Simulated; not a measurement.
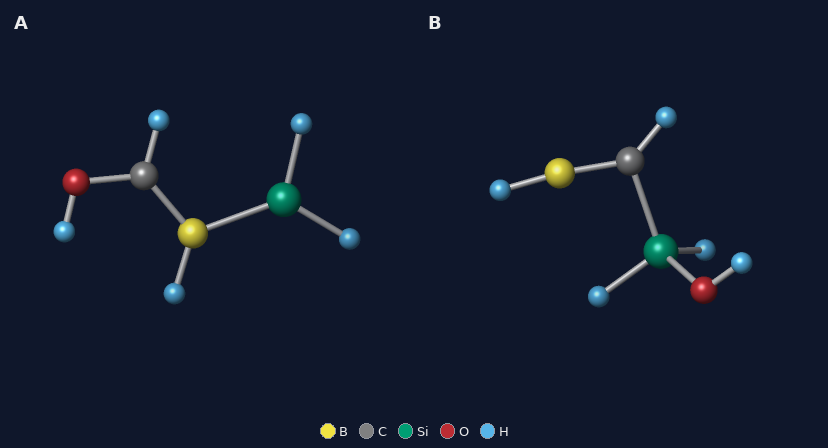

2 stationary structures of one formula. Geometries: PBE-D4/def2-SVP. Electronic energies: PBE-D4/def2-SVP, without zero-point energy. No frequency run is at hand to confirm each as a minimum. Each is one conformer, not always the lowest.

Rank them by energy, lowest first.

Answer. B is lowest; A lies 97.3 kJ/mol above it.

Time and hardware: of two timed runs behind this (inputs of 9 atoms), the shorter took 27 s of wall time and the longer 49 s, on 2 threads of Arm Neoverse V1. The hosts were shared, so the times are rough. The program was a development build.
